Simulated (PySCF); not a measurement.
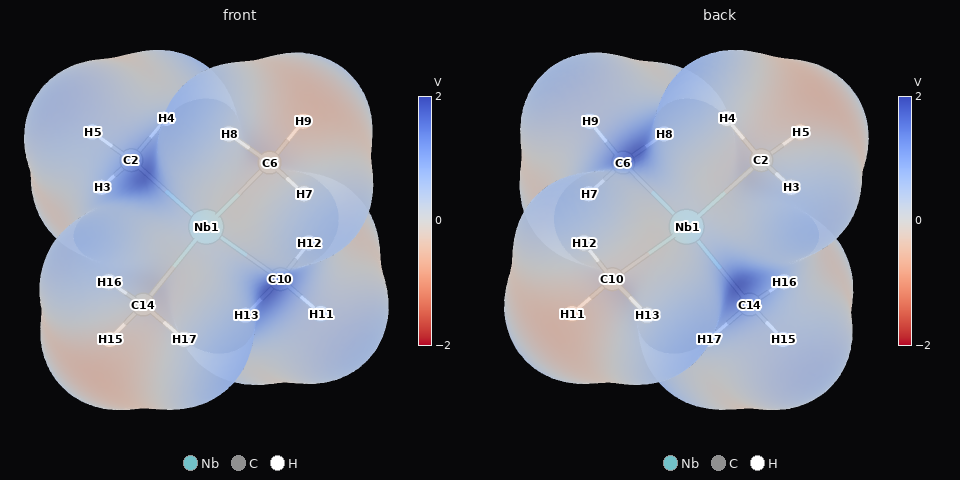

C4H12Nb (NbMe4) (doublet). The molecular electrostatic potential painted on the density surface at 0.002 e/bohr³, seen from the front and from behind; the colour scale runs from red (negative) to blue (positive).

Geometry: PBE0-D3(BJ)/def2-SVP.

These are results of PySCF 2.14.0, PBE0/pcH-1 Nb:dyall-v2z, SCF density, gas phase, X2C, not measurements.

Input

```
{"job": {"kind": "hepr", "xc": "PBE0", "basis": {"default": "pcH-1", "Nb": "dyall-v2z"}, "rel": "so"}, "charge": 0, "multiplicity": 2}
Nb    -0.007187     0.004100     0.004500
C     -0.022489    -0.085239     2.141856
H     -1.017219     0.021446     2.609735
H      0.586489     0.792799     2.441132
H      0.468160    -0.984008     2.558348
C      2.007193     0.068402    -0.711169
H      2.108759    -0.033406    -1.806763
H      2.476583    -0.824365    -0.248438
H      2.586060     0.951808    -0.385781
C     -0.964624     1.767061    -0.738069
H     -0.963944     1.861709    -1.839316
H     -0.592915     2.712689    -0.304160
H     -2.020069     1.644460    -0.417854
C     -1.031523    -1.746141    -0.677344
H     -2.081310    -1.823139    -0.339926
H     -0.517706    -2.696540    -0.445680
H     -1.042787    -1.632229    -1.780833
```

Launched as:

```sh
OMP_NUM_THREADS=1 python heavy_run.py task.json out
```

### Describe the electrostatic potential map.

The most negative region (about −0.5 V, or −12 kcal/mol for a unit charge) lies over C2, C6, C10 and C14, the most positive (about +1.7 V, or +39 kcal/mol for a unit charge) over Nb1.

### What dipole moment does the calculation give?

Its dipole moment is zero.

Time and hardware: the PySCF run behind this (17 atoms in its input) took 3.6 min (wall time) on one thread of AMD EPYC 9R45, with a peak memory of 1.7 GiB. The host was shared with other jobs, which can slow a run.
